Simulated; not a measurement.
```xyz
5
charge 0, multiplicity 2
C    -0.3791   -0.7331    0.0628
Zn    0.4949    0.9568   -0.0818
H    -0.1921   -1.4471    0.8628
H    -1.1226   -1.0947   -0.6453
H     1.1989    2.3180   -0.1984
```

Work out the structure from the coordinates.

It has 5 atoms: 1 carbon, 3 hydrogen and 1 zinc (CH3Zn). As SMILES it reads `[CH2][ZnH]`. This geometry has C2v symmetry. It is an open-shell species. All atoms lie on one plane. Coordination: 1 C trigonal planar; 1 Zn linear.

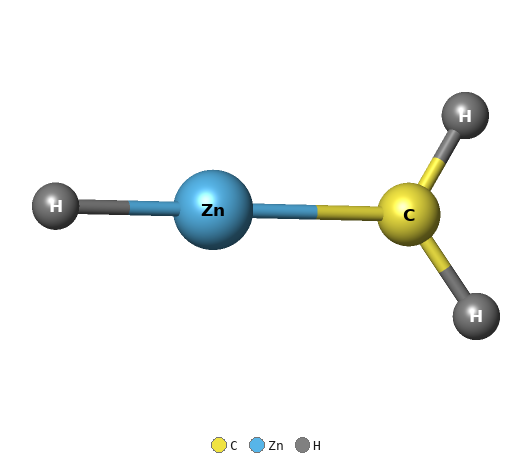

Simulated data, not a measurement (program: the program).

Cost: a run of the B3LYP-D4/def2-TZVPP calculation behind this (5 atoms in its input) took 2.8 s of wall time on 2 threads of Arm Neoverse V2. The host was shared with other jobs. The program was a development build.
